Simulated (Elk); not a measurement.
# BaH: 6 runs along one coordinate

System: BaH (F-43m, 2 atoms in the cell).
Method: Kohn-Sham DFT of a periodic cell, PBE, APW+lo converged, no spin polarisation (Elk 11.2.3 (patched build)).

The 6 runs differ only in the geometry, by an even scaling of the cell at fixed fractional positions. The structure was built on a prototype by a generator; it need not be a known phase.

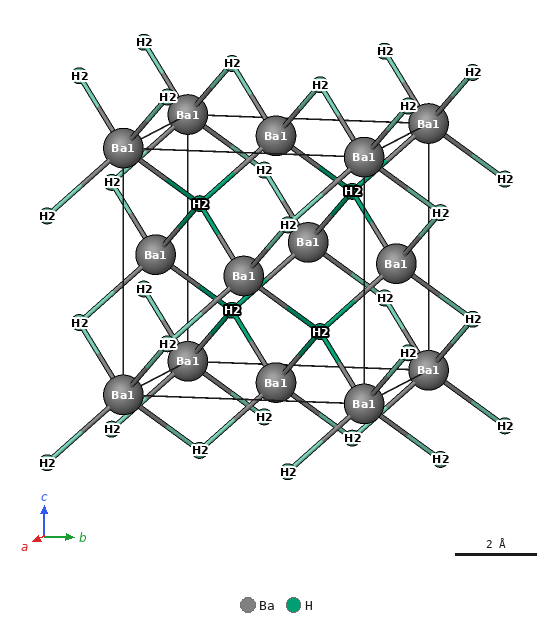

Figure 1. The structure of run 4 (ball-and-stick view of the cell 4 times as large as that of the calculation, set on its symmetry axes, seen slightly off an axis; neighbours outside the cell are drawn fainter; atoms are numbered from 1 in the order of the input).

### Input of run 4
```
tasks
  0

xctype
  20

rgkmax
  10.0

gmaxvr
  20.0

lmaxapw
  10

lmaxo
  8

nrmtscf
  1.5

nxlo
  2

lorbcnd
  .true.

nempty
  8

epspot
  1e-06

epsengy
  1e-05

maxscl
  120

stype
  3

swidth
  0.001837466

tforce
  .true.

sppath
  './'

avec
  0.00000000000 5.83944306639 5.83944306639
  5.83944306639 0.00000000000 5.83944306639
  5.83944306639 5.83944306639 0.00000000000

atoms
  2
  'Ba.in'
  1
  0.0000000000 0.0000000000 0.0000000000   0.000 0.000 0.000
  'H.in'
  1
  0.7500000000 0.7500000000 0.7500000000   0.000 0.000 0.000

ngridk
  8 8 8
```

Command:
```bash
OMP_NUM_THREADS=4 elk
```

Run 3 differs from it as follows:
```diff
-  0.00000000000 5.83944306639 5.83944306639
-  5.83944306639 0.00000000000 5.83944306639
-  5.83944306639 5.83944306639 0.00000000000
+  0.00000000000 5.76209034172 5.76209034172
+  5.76209034172 0.00000000000 5.76209034172
+  5.76209034172 5.76209034172 0.00000000000
```

### Results, with one run withheld

```tsv
run	volume per atom (Å³)	free energy per atom, from the lowest run given (meV)
1	27.192	4.67
2	27.771	1.46
3	28.349	?
4	29.506	0.00
5	30.085	1.84
6	30.664	4.67
```

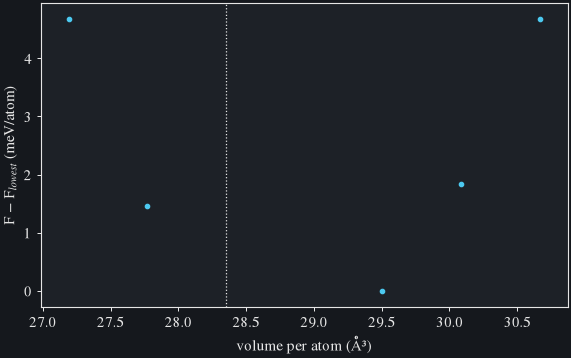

Figure 2. Free energy per atom of the runs given; the dotted line marks run 3.

Fit the runs given and predict run 3.

A cubic polynomial in V^(−2/3) (the Birch–Murnaghan form), fitted to the 5 runs given, misses them by under 0.01 meV per atom. With x = V^(−2/3) − 0.10596 Å⁻², it reads F = −0.72121 − 214.97 x + 3.001e+05 x² − 4.0427e+05 x³ (meV per atom). At run 3 it gives −0.30 meV per atom, and the run itself gives −0.30. The fit has its minimum at 28.846 Å³ per atom, where V d²F/dV² gives 16.7 GPa: the bulk modulus at this level, since symmetry fixes the shape and the positions.

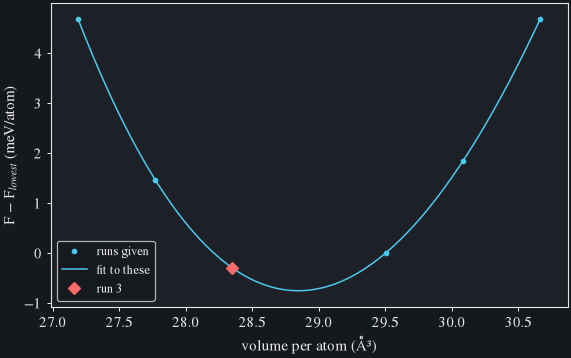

Figure 3. The fit and the withheld run.

### End of the output (run 3)
```
[...]

Charges :
 core                        :    36.00000000
 valence                     :    21.00000000
 interstitial                :    2.537288842
 muffin-tins (core leakage)
  species : 1 (Ba)
   atom 1                    :    53.71029064     (  0.4465316977E-05)
  species : 2 (H)
   atom 1                    :   0.7524205179     (   0.000000000    )
 total in muffin-tins        :    54.46271116
 total calculated charge     :    57.00004553
 total charge                :    57.00000000
 error                       :   0.4553221622E-04

┌──────────────────────────────┐
│ Self-consistent loop stopped │
└──────────────────────────────┘

Wrote STATE.OUT

Warning : forces can be off the total's slope at a low rgkmax or by a GGA

Forces :
 species :    1 (Ba)
  atom :    1
   Hellmann-Feynman          :    -0.00000000    0.00000000    0.00000000
   IBS                       :     0.00000000   -0.00000000   -0.00000000
   total force               :     0.00000000   -0.00000000    0.00000000
   total magnitude           :     0.00000000
 species :    2 (H)
  atom :    1
   Hellmann-Feynman          :     0.00000000    0.00000000   -0.00000000
   IBS                       :    -0.00000000   -0.00000000    0.00000000
   total force               :    -0.00000000    0.00000000   -0.00000000
   total magnitude           :     0.00000000
```

Warnings of the run: forces can be off the total's slope: 2 to 8 per cent in diamond at rgkmax 7 and under, 4e-4 Ha/bohr in iron by PBE: check them with a larger rgkmax.

Timing: 6 timed runs behind this (PBE equation of state; inputs of 2 atoms) took 4.8 to 6.2 min of wall time each (median 5.5 min), on 4 threads of Arm Neoverse N1. The hosts were shared, so the times are rough.
